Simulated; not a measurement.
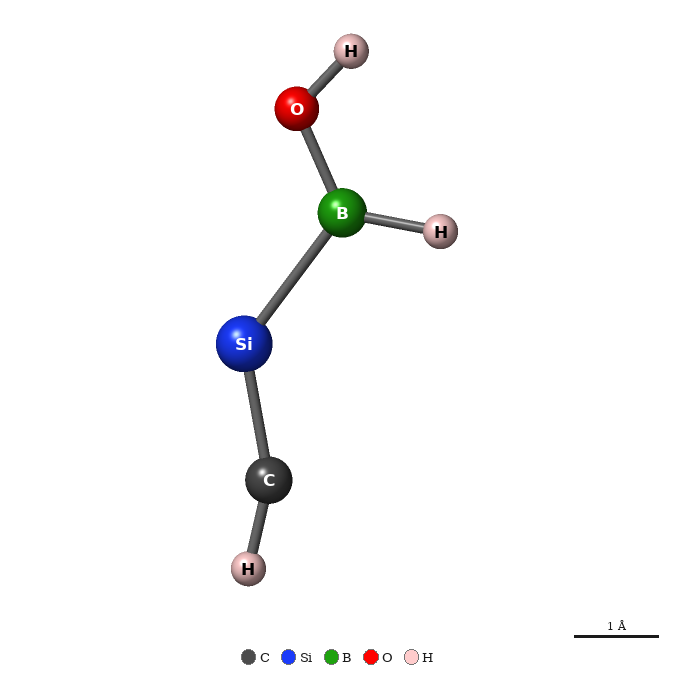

The structure as it stands in the input.

Input file:

```yaml
crystal:
  periodic: [false, false, false]
  atoms:
    - {symbol: C, position_ang: [-2.200270, 0.195071, -0.976175]}
    - {symbol: Si, position_ang: [-0.966288, -0.545953, -0.163508]}
    - {symbol: B, position_ang: [0.881727, 0.065914, 0.342525]}
    - {symbol: O, position_ang: [1.702056, -0.795843, 0.986459]}
    - {symbol: H, position_ang: [-3.195116, 0.280051, -1.427915]}
    - {symbol: H, position_ang: [1.204357, 1.204295, 0.052486]}
    - {symbol: H, position_ang: [2.573534, -0.403536, 1.186126]}
basis:
  gaussian: {orbitals: def2-TZVP}
hamiltonian: {xc: pbe0, dispersion: d4}
relax: {f_tol: 0.005, max_steps: 200}
```

Command:

```sh
dft run in.yaml --threads 2 --pin off --events-out ev --progress --plain --max-ram 4352MiB
```

Output (its end):

```
mean field -11677.77121893 eV, -429.1501768180 hartree, gradient 1.2e-5 eV, S^2 0.000000; 1 other end points of the search recorded, 0 dependent functions left out
the calculation of the forces begins
reference -11677.77124814 eV, -429.1501778915 hartree; 18, 18 occupied and 130, 130 virtual orbitals, 900 factors
Total energy: -11677.87824397 eV, -429.1541099157 hartree
Atom 0 at    -2.186258     0.179311    -0.966679 Å, force     0.001032    -0.000113     0.000193 eV/Å
Atom 1 at    -0.973201    -0.541469    -0.158046 Å, force    -0.002930    -0.001044    -0.000276 eV/Å
Atom 2 at     0.875456     0.079565     0.337357 Å, force    -0.000637     0.001448    -0.000823 eV/Å
Atom 3 at     1.687479    -0.779910     0.971779 Å, force     0.002700     0.000236     0.001321 eV/Å
Atom 4 at    -3.158751     0.280207    -1.418334 Å, force    -0.000514    -0.000152    -0.000353 eV/Å
Atom 5 at     1.201777     1.196103     0.057101 Å, force     0.000860     0.001288     0.000192 eV/Å
Atom 6 at     2.553498    -0.413808     1.176820 Å, force    -0.000512    -0.001663    -0.000255 eV/Å
Dipole moment:     0.651206     0.047167     0.247889 e Å
```

The PBE0-D4/def2-TZVP run behind this (7 atoms in its input) took 6.5 s of wall time on 2 threads of AMD EPYC 9R45. The host was shared, so the time is rough. The program was a development build.
